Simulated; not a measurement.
# NiO (element-swapped structure): how the settings move a single-point run, part 2 of 2

Aim: see which settings change the result for NiO (element-swapped structure), by how much, and at what cost.

Reference level DFT PBE+U, plane waves, PAW, scalar-relativistic, collinear spin. The steps go on from the part before.

## Step 5: Changed: mp_grid.grid [4, 4, 3], mp_grid.shift [0.5, 0.5, 0.5], dispersion d4

Contents of input.yaml:

```yaml
crystal:
  lattice:
    - [2.05435733, 2.05435733, 0.0]
    - [-2.05435733, 2.05435733, 0.0]
    - [0.0, 0.0, 4.10871467]
  atoms:
    - { symbol: Ni, position: [0.0, 0.0, 0.0], spin: 1.7 }
    - { symbol: Ni, position: [0.5, 0.5, 0.5], spin: 1.7 }
    - { symbol: O, position: [0.0, 0.0, 0.5] }
    - { symbol: O, position: [0.5, 0.5, 0.0] }
kpoints:
  mp_grid: { grid: [4, 4, 3], shift: [0.5, 0.5, 0.5] }
magnetization:
  spin_polarized: true
scf:
  occupations: { method: gaussian, width: 0.0441 }
hamiltonian:
  pseudopotentials: { kind: paw }
  xc: pbe
  hubbard:
    projectors: all-electron-ortho-atomic
    sites: [{ species: Ni, l: d, u_eff: 5.08 }]
  dispersion: d4
basis:
  ecutwfc: 420
output:
  forces: true
  stress: true
  eigenvalues: true
```

Command:

```bash
> dft run input.yaml --threads 1 --pin off --max-ram 2560MiB --backend cpu --events-out ev --progress --plain --runs-dir out
```

The log of the run:

```text
Warning: RAYON_NUM_THREADS=1 ignored (pool sized by the plan → 1); use --threads N
Ni: projections on atomic orbitals take those of the free atom [Ne] 3s2 3p6 3d8 4s2, of charge +0.00 (hamiltonian.pseudopotentials.projection_atoms); the dataset's partial waves leave at most 1.6e-6 of an orbital's norm unspanned inside its sphere
O: projections on atomic orbitals take those of the free atom [He] 2s2 2p4, of charge +0.00 (hamiltonian.pseudopotentials.projection_atoms); the dataset's partial waves leave at most 1.9e-8 of an orbital's norm unspanned inside its sphere
Engine: dft, x86_64-unknown-linux-gnu
Pseudopotentials: kind: paw
Pseudopotential: Ni, paw, valence charge 18, recommended cutoff 420 eV (normal), Ni.paw
Pseudopotential: O, paw, valence charge 6, recommended cutoff 420 eV (normal), O.paw
Functional definition: PBE
  parameter kappa = 0.804
  parameter beta = 0.06672455060314922
  exchange = pbe_x(kappa = kappa, mu = beta*pi^2/3)
  correlation = pbe_c(beta = beta)
Crystal: 4 atoms, lattice volume = 34.681 Å³
Basis set: ecut = 420 eV, 673 PW (Γ), exchange–correlation on 40×40×60 points (8 copies of the dense FFT grid, shifted against one another)
Bands: 31, of which v1, the nominal top of the filled ones, is band 24 counted from 1 (23 counted from 0)
Symmetry: 32 space group operations
Space group: Fm-3m (ITA 225), of the structure as read, at distance tolerance 3.3e-5 Å
Magnetic group: BNS 225.116 (UNI 1618), of the structure as read, at distance tolerance 3.3e-5 Å
k-points: 6 of 48
Non-local potential: Ni, projectors of the file, l = 0: 3, l = 1: 2, l = 2: 3, l = 3: 1
Non-local potential: O, projectors of the file, l = 0: 2, l = 1: 2, l = 2: 1
PAW form: soft (Blöchl's): semilocal exchange-correlation on the pseudo side does not see the compensation charge
PAW one-centre angular grid: Ni, 590 points (default); XC on 64 Gauss nodes
PAW one-centre angular grid: O, 110 points (default); XC on 64 Gauss nodes
Initial density: superposition of atomic densities (chi_scale 0.1, normalization cell, long waves kept (reshape's long-wave potential 0.00 eV rms))
Starting moments: Σ|m| = 3.4 μB on 2 of 4 sites
Initial wavefunctions: pseudopotential atomic-orbital guess
Functional: x = pbe(κ = 0.804, μ = 0.2195149727645171), c = pbe(β = 0.06672455060314922)
SCF iter   1: F=—  HF=-12813.742535 eV  |F-HF|=—  |Δ(HF+E_count)|=         —  Δρ=3.82e-1 (↑1.28e-1 ↓3.82e-1)  dr2=6.06e1  dr2_m=7.59e0  M=0.425 μB ∫|m|=0.704 μB  β_m=0.30  ethr=3.10e-3  ⟨swp⟩=5.1  Hψ=1295  notcnv=0
preconditioner: auto → Kerker (q_TF=auto, 2.880 Å⁻¹)  [metal: Δε(μ)=0.038 eV  Ē_g=14.249 eV  σ=0.044 eV  W_gap=0.45  n_scr=14 (ndim 8)  ℏωp=35.7 eV  f_vac=0.000  D(μ)=3.60/eV (n_scr^D=48)]
spin=Collinear: Kerker preconditioning applied to the charge; magnetization (m = ρ↑ − ρ↓) channel mixes plain (no charge-response kernel on spin).
SCF iter   2: F=—  HF=-12807.186227 eV  |F-HF|=—  |Δ(HF+E_count)|=    6.56e0  Δρ=8.46e-2 (↑5.53e-2 ↓8.46e-2)  dr2=1.03e0  dr2_m=7.44e-1  M=3.218 μB ∫|m|=3.219 μB  β_m=1.00  ethr=3.10e-3  ⟨swp⟩=3.7  Hψ=956  notcnv=0  defer=28
SCF iter   3: F=—  HF=-12807.877572 eV  |F-HF|=—  |Δ(HF+E_count)|=   6.91e-1  Δρ=4.05e-2 (↑3.54e-2 ↓4.05e-2)  dr2=5.09e-1  dr2_m=3.83e-2  M=3.333 μB ∫|m|=3.345 μB  β_m=1.00  ethr=2.15e-3  ⟨swp⟩=3.4  Hψ=781  notcnv=0  defer=32
SCF iter   4: F=—  HF=-12809.052649 eV  |F-HF|=—  |Δ(HF+E_count)|=    1.18e0  Δρ=3.26e-2 (↑3.26e-2 ↓2.87e-2)  dr2=6.82e-1  dr2_m=4.31e-3  M=3.378 μB ∫|m|=3.388 μB  β_m=0.30  ethr=1.06e-3  ⟨swp⟩=3.0  Hψ=817  notcnv=0  defer=32
Mixer restart at iter 4: flushing history
spin-set hold released at iteration 4 (site moments contracting): the magnetisation degrees of freedom join the quasi-Newton model from the next iteration; the mixer history was flushed
SCF iter   5: F=—  HF=-12809.516096 eV  |F-HF|=—  |Δ(HF+E_count)|=   4.63e-1  Δρ=5.43e-2 (↑2.71e-2 ↓5.43e-2)  dr2=4.03e-1  dr2_m=4.73e-1  M=4.000 μB ∫|m|=4.011 μB  β_m=0.45  ethr=1.06e-3  ⟨swp⟩=3.3  Hψ=742  notcnv=0  defer=30
SCF iter   6: F=—  HF=-12810.310356 eV  |F-HF|=—  |Δ(HF+E_count)|=   7.94e-1  Δρ=3.73e-2 (↑1.75e-2 ↓3.73e-2)  dr2=2.16e-1  dr2_m=2.18e-1  M=4.000 μB ∫|m|=4.014 μB  β_m=0.37  ethr=8.40e-4  ⟨swp⟩=2.2  Hψ=497  notcnv=0  defer=31
SCF iter   7: F=—  HF=-12810.640992 eV  |F-HF|=—  |Δ(HF+E_count)|=   3.31e-1  Δρ=1.44e-2 (↑1.14e-2 ↓1.44e-2)  dr2=2.97e-2  dr2_m=4.45e-2  M=4.000 μB ∫|m|=4.014 μB  β_m=0.75  ethr=4.49e-4  ⟨swp⟩=2.2  Hψ=552  notcnv=0  defer=31
SCF iter   8: F=—  HF=-12810.728286 eV  |F-HF|=—  |Δ(HF+E_count)|=   8.73e-2  Δρ=1.16e-2 (↑4.79e-3 ↓1.16e-2)  dr2=2.11e-2  dr2_m=1.70e-2  M=4.000 μB ∫|m|=4.015 μB  β_m=0.75  ethr=6.18e-5  ⟨swp⟩=3.2  Hψ=763  notcnv=0  defer=31
SCF iter   9: F=—  HF=-12810.734856 eV  |F-HF|=—  |Δ(HF+E_count)|=   6.57e-3  Δρ=5.10e-3 (↑2.08e-3 ↓5.10e-3)  dr2=4.54e-3  dr2_m=2.99e-3  M=4.000 μB ∫|m|=4.015 μB  β_m=0.87  ethr=4.40e-5  ⟨swp⟩=2.0  Hψ=479  notcnv=0  defer=31
SCF iter  10: F=—  HF=-12810.735504 eV  |F-HF|=—  |Δ(HF+E_count)|=   6.48e-4  Δρ=8.88e-4 (↑5.98e-4 ↓8.88e-4)  dr2=1.07e-4  dr2_m=1.47e-4  M=4.000 μB ∫|m|=4.014 μB  β_m=0.94  ethr=9.46e-6  ⟨swp⟩=2.0  Hψ=533  notcnv=0  defer=31
SCF iter  11: F=—  HF=-12810.735544 eV  |F-HF|=—  |Δ(HF+E_count)|=   3.99e-5  Δρ=9.69e-5 (↑2.99e-5 ↓9.69e-5)  dr2=1.47e-6  dr2_m=1.18e-6  M=4.000 μB ∫|m|=4.014 μB  β_m=0.97  ethr=2.22e-7  ⟨swp⟩=2.0  Hψ=505  notcnv=0  defer=31
SCF iter  12: F=—  HF=-12810.735544 eV  |F-HF|=—  |Δ(HF+E_count)|=   2.00e-8  Δρ=3.92e-5 (↑3.92e-5 ↓1.83e-5)  dr2=4.84e-7  dr2_m=4.04e-8  M=4.000 μB ∫|m|=4.014 μB  β_m=0.85  ethr=3.05e-9  ⟨swp⟩=2.0  Hψ=629  notcnv=0  defer=31
SCF iter  13: F=-12810.735544 eV  HF=-12810.735544 eV  |F-HF|=1.24e-8  |Δ(HF+E_count)|=   2.09e-7  Δρ=7.41e-6 (↑7.41e-6 ↓3.63e-6)  dr2=1.65e-8  dr2_m=4.07e-9  M=4.000 μB ∫|m|=4.014 μB  ethr=2.08e-10  ⟨swp⟩=8.1  Hψ=1875  notcnv=0
SCF 1 converged in 13 iterations: F = -12810.735544 eV  dr2 = 1.65e-8
Symmetry: 16 space group operations
k-points: 8 of 48
Initial density: read from a saved state, or passed on in memory by an earlier SCF of this step, an earlier step, the calling program or the single point that the run made first
Starting moments: Σ|m| = 3.4 μB on 2 of 4 sites; this step starts from the density that it was given
Initial wavefunctions: those read from a saved state, or passed on in memory by an earlier step or the calling program
iter 1 solved again at ethr=3.43e-11 eV; its pass at ethr=2.08e-6 eV (dr2=1.65e-8 eV) is discarded
SCF iter   1: F=—  HF=-12810.735544 eV  |F-HF|=—  |Δ(HF+E_count)|=         —  Δρ=7.41e-6 (↑7.41e-6 ↓3.62e-6)  dr2=1.65e-8  dr2_m=4.07e-9  M=4.000 μB ∫|m|=4.014 μB  ethr=3.43e-11  ⟨swp⟩=1.0  Hψ=2300  notcnv=0
preconditioner: auto → none  [insulator: Δε(μ)=1.921 eV  Ē_g=14.366 eV  σ=0.044 eV  W_gap=1.00  n_scr=14 (ndim 8)  ℏωp=35.7 eV  f_vac=0.000  D(μ)=0.00/eV (n_scr^D=0)  ε∞_Penn≈7.2]
an SCF along what the orbitals of the run's state read of its open shells (or to have them read: on a GPU, or by another smearing), with 16 of the crystal's symmetry operations given up (8 k-points in place of 6), reached no lower state that the run goes on to. This is no proof of a minimum
SCF converged after 13 iterations
Magnetization: 4.0000 μB (26.0000 up, 22.0000 down)
Absolute magnetization: 4.0118 μB (∫|ρ↑−ρ↓|, with the PAW one-centre terms)
Spin contamination: 0.0030 ħ² per cell (⟨S²⟩ above its minimum at these occupations)
Per-site moments (μB) at R_I (Å): [(1.6869909342304918, 0.8474223986250001), (1.6869909342304912, 0.8474223986250001), (0.23639130245825338, 0.8474223986250001), (0.23639130245825338, 0.8474223986250001)]
Free energy (F): -12810.735544 eV
Harris-Foulkes:  -12810.735544 eV  (|F-HF|=1.24e-8)
Internal energy: -12810.735544 eV  (E = F + TS)
E sigma→0 (E₀):  -12810.735544 eV
Fermi energy:    15.800720 eV
--- Per-component energies (eV) ---
  E_band       = -659.621359
  E_kinetic    = 905.099355
  E_local      = -7809.814337  (includes V_loc(G=0)·N_el)
  E_nonlocal   = 1381.711992
  E_hartree    = 3214.775771
  E_xc         = -313.704135
  E_vxc        = -402.546644  (∫ρ·V_xc dr)
  E_hubbard    = 1.410910  (on-site DFT+U / exact-exchange correction)
  E_vhub       = -39.246433  (the Hubbard potential's part of the band-sum identity)
  E_paw        = -3579.387253  (= ΣΔE_a)
  E_vpaw       = -1124.384761  (= ΣTr[D̂ρ^β])
  E_aug_tail   = 0.006113  (compensation charges beyond the density's cutoff)
  E_ewald      = -6609.551594
  E_disp       = -1.282364  (pairwise vdW)
  E_smearing   = -0.000000  (= −TS)
  E_closure    = 0.000000  (closes the sum)
  Σ components = -12810.735544   (vs F -12810.735544, Δ=0.00e0)
--- Forces (eV/Å), atoms counted from 1 ---
  atom   1  Ni    -0.00000000    -0.00000000     0.00000000
  atom   2  Ni     0.00000000    -0.00000000     0.00000000
  atom   3  O     -0.00000000    -0.00000000     0.00000000
  atom   4  O     -0.00000000    -0.00000000     0.00000000
  max |Σ_I F_I| component: 4.99e-29 eV/Å
--- Stress (GPa, compression-positive) ---
       21.040837      -0.000000       0.000000
        0.000000      21.040837       0.000000
        0.000000       0.000000      21.091174
  P = ⅓ Tr σ = 21.0576 GPa (210.576 kbar)
--- Band table (eV; the first three rows and the last of 12) ---
  k-point 0 ↑: bands = ["-89.6651", "-89.6621", "-50.0530", "-50.0463", "-50.0423", "-50.0372", "-50.0333", "-50.0252", "-4.6279", "-3.5824", "7.8225", "8.2453", "8.3885", "8.6072", "8.6730", "9.3468", "9.7310", "9.8165", "10.1991", "10.5075", "11.3318", "11.7918", "12.0252", "12.6080", "12.8189", "13.6255", "19.2113", "22.9345", "26.3362", "27.1492", "29.9391"]
  k-point 1 ↑: bands = ["-89.6637", "-89.6637", "-50.0469", "-50.0469", "-50.0399", "-50.0399", "-50.0320", "-50.0320", "-3.9862", "-3.9862", "7.2577", "7.2577", "8.2049", "8.2049", "8.8589", "8.8589", "9.9619", "9.9619", "10.0271", "10.0271", "11.8347", "11.8347", "12.6540", "12.6540", "14.0606", "14.0606", "21.7096", "21.7096", "27.8609", "27.8609", "28.2114"]
  k-point 2 ↑: bands = ["-89.6636", "-89.6622", "-50.0587", "-50.0537", "-50.0426", "-50.0382", "-50.0356", "-50.0309", "-3.9030", "-3.4340", "7.1938", "7.1998", "7.7550", "7.9879", "8.0946", "8.3773", "9.9617", "10.1273", "10.2137", "10.5074", "11.6041", "11.6473", "12.6566", "13.3830", "13.8848", "14.0982", "21.6896", "24.1513", "25.0843", "26.9785", "27.1038"]
  k-point 5 ↓: bands = ["-87.4521", "-87.4521", "-47.9005", "-47.9005", "-47.8960", "-47.8960", "-47.8803", "-47.8803", "-2.7822", "-2.7822", "8.3019", "8.3019", "8.8787", "8.8787", "11.0134", "11.0134", "11.5528", "11.5528", "12.1790", "12.1790", "12.7253", "12.7253", "17.4672", "17.4672", "18.4558", "18.4558", "25.1208", "25.1208", "25.7209", "25.7209", "26.8407"]
Occupation matrices written to <dir>
```

It took 2.4 s on 1 thread of Intel Xeon 6975P-C (Granite Rapids), shared host; peak memory 0.4 GiB.

The energy moves by -323.8 meV/atom, nearly all of it the dispersion term itself (-320.6 meV/atom); that offset belongs to the model and is no gain or loss of stability; the pressure goes from 25.4 to 21.1 GPa and the gap on the mesh goes from 1.59 to 1.92 eV.

## Step 6: A further run, with the input changed

Contents of input.yaml:

```yaml
crystal:
  lattice:
    - [2.05435733, 2.05435733, 0.0]
    - [-2.05435733, 2.05435733, 0.0]
    - [0.0, 0.0, 4.10871467]
  atoms:
    - { symbol: Ni, position: [0.0, 0.0, 0.0], spin: 1.7 }
    - { symbol: Ni, position: [0.5, 0.5, 0.5], spin: 1.7 }
    - { symbol: O, position: [0.0, 0.0, 0.5] }
    - { symbol: O, position: [0.5, 0.5, 0.0] }
kpoints:
  mp_grid: { grid: [2, 2, 2], shift: [0, 0, 0] }
magnetization:
  spin_polarized: true
scf:
  occupations: { method: gaussian, width: 0.0441 }
  convergence: { dr2_threshold: 0.0001 }
  mixing: { algorithm: broyden, beta: 0.2 }
hamiltonian:
  pseudopotentials: { kind: paw }
  xc: pbe
  hubbard:
    projectors: all-electron-ortho-atomic
    sites: [{ species: Ni, l: d, u_eff: 5.08 }]
basis:
  ecutwfc: 420
output:
  forces: true
  stress: true
  eigenvalues: true
  write_density: true
  write_potential: true
  elf: true
  volumetric_format: npy
```

Command:

```bash
> dft run input.yaml --threads 1 --pin off --max-ram 2560MiB --backend cpu --events-out ev --progress --plain --runs-dir out
```

The log of the run, shortened:

```text
Warning: scf.convergence.dr2_threshold = 1e-4 eV is looser than this run's default, which is 1e-7 eV or tighter. The error in the forces grows as the threshold's square root, so leave the key out unless less accurate forces are enough
Warning: output.stress: scf.convergence.dr2_threshold = 1e-4 eV is looser than the 4e-10 eV advised for a printed stress (1e-10 eV for each atom of the cell: 4). What an SCF threshold leaves in a stress goes as its square root, and in the free energy as the threshold itself, and one [...]
Warning: RAYON_NUM_THREADS=1 ignored (pool sized by the plan → 1); use --threads N
Ni: projections on atomic orbitals take those of the free atom [Ne] 3s2 3p6 3d8 4s2, of charge +0.00 (hamiltonian.pseudopotentials.projection_atoms); the dataset's partial waves leave at most 1.6e-6 of an orbital's norm unspanned inside its sphere
O: projections on atomic orbitals take those of the free atom [He] 2s2 2p4, of charge +0.00 (hamiltonian.pseudopotentials.projection_atoms); the dataset's partial waves leave at most 1.9e-8 of an orbital's norm unspanned inside its sphere
[...]
[... 1 set-up line as earlier in the session ...]
[...]
this state was not tested for a lower state beside it, because the mixer in use, unlike msr1, does not test its closes by its own steps (another_mixer; see scf.mixing.algorithm and scf.lower_state_search)
SCF converged after 20 iterations
Magnetization: 4.0000 μB (26.0000 up, 22.0000 down)
Absolute magnetization: 4.0258 μB (∫|ρ↑−ρ↓|, with the PAW one-centre terms)
Spin contamination: 0.0027 ħ² per cell (⟨S²⟩ above its minimum at these occupations)
Per-site moments (μB) at R_I (Å): [(1.6992966691782978, 0.8474223986250001), (1.699296669178298, 0.8474223986250001), (0.235275399743798, 0.8474223986250001), (0.23527539974379685, 0.8474223986250001)]
Free energy (F): -12808.660426 eV
[...]
E sigma→0 (E₀):  -12808.660426 eV
Fermi energy:    15.781210 eV
[...]
--- Forces (eV/Å), atoms counted from 1 ---
  atom   1  Ni    -0.00000000     0.00000000     0.00000000
  atom   2  Ni    -0.00000000     0.00000000     0.00000000
  atom   3  O      0.00000000    -0.00000000     0.00000000
  atom   4  O      0.00000000    -0.00000000     0.00000000
[...]
--- Stress (GPa, compression-positive) ---
       31.514717       0.000000       0.000000
        0.000000      31.514717       0.000000
        0.000000       0.000000      22.757250
  P = ⅓ Tr σ = 28.5956 GPa (285.956 kbar)
--- Band table (eV; the first three rows and the last of 12) ---
[...]
Occupation matrices written to <dir>
```

It took 2.1 s on 1 thread of Intel Xeon 6975P-C (Granite Rapids), shared host; peak memory 0.41 GiB.

## Step 7: A look at that input

The program finished normally, with warnings (force scf threshold loose, stability check not made, stress scf threshold loose). Its log warns: «scf.convergence.dr2_threshold = 1e-4 eV is looser than this run's default, which is 1e-7 eV or tighter. The error in the forces grows as the threshold's square root ...»

The threshold asked is loose, but the program put off the close and ended at dr2 = 4.4e-7, so little accuracy was lost here.

To undo it: delete scf.convergence.dr2_threshold (the default then holds).

Changing the k-point mesh, convergence setting and mixing moves the energy by +195.0 meV/atom, and the pressure goes from 25.4 to 28.6 GPa and the gap on the mesh goes from 1.59 to 1.40 eV. Sampling errors of the energy have no fixed sign. Of the settings changed, the mesh is the one that moves energies this far. A gap read on a mesh depends on which points the mesh holds, and a coarse mesh shifts the density too. Cost: 20 SCF cycles against 15, 2.1 s against 6 s.

## Step 8: Comparison

The summary covers parts 1 to 2.

| run | ending | energy change | pressure (GPa) | gap (eV) | abs. moment (μB) | force (eV/Å) | cycles | time |
| --- | --- | --- | --- | --- | --- | --- | --- | --- |
| reference | converged | 0 | 25.4 | 1.59 | 4.01 | 0.00 | 15 | 6 s |
| 1: ecutwfc 44.1 Ry | converged | -5.7 meV/atom | 25.3 | 1.59 | 4.01 | 0.00 | 15 | 8.5 s |
| 2: mixing.algorithm broyden, mixing.beta 0.7 | converged | 0.0 meV/atom | 25.4 | 1.59 | 4.01 | 0.00 | 17 | 6.3 s |
| 3: mp_grid.grid [4, 4, 3], mp_grid.shift [0.5, 0.5, 0.5], dispersion d4 | converged | -323.8 meV/atom (offset of the dispersion model) | 21.1 | 1.92 | 4.01 | 0.00 | 13 | 2.4 s |
| 4: mp_grid.grid [2, 2, 2], dr2_threshold 0.0001, mixing.algorithm broyden, mixing.beta 0.2 | converged | +195.0 meV/atom | 28.6 | 1.40 | 4.03 | 0.00 | 20 | 2.1 s |

Times don't compare one to one where runs were asked for different outputs or read a saved state (see the inputs); cycles may leave out searches for a lower state.

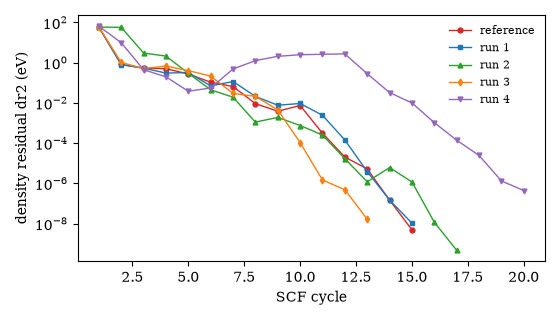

Residual by cycle in the longest SCF loop of each run; runs are numbered as in the table.

Of the converged runs whose energies compare with the reference's, «mp_grid.grid [2, 2, 2], dr2_threshold 0.0001, mixing.algorithm broyden, mixing.beta 0.2» moves the energy most (+195.0 meV/atom). The structure is not at rest: the sound run finds 25 GPa, so these are no properties of the relaxed crystal. 

The reference is no final answer either: its magnetic state comes from one start and may not be the lowest; the structure is made up and not relaxed.
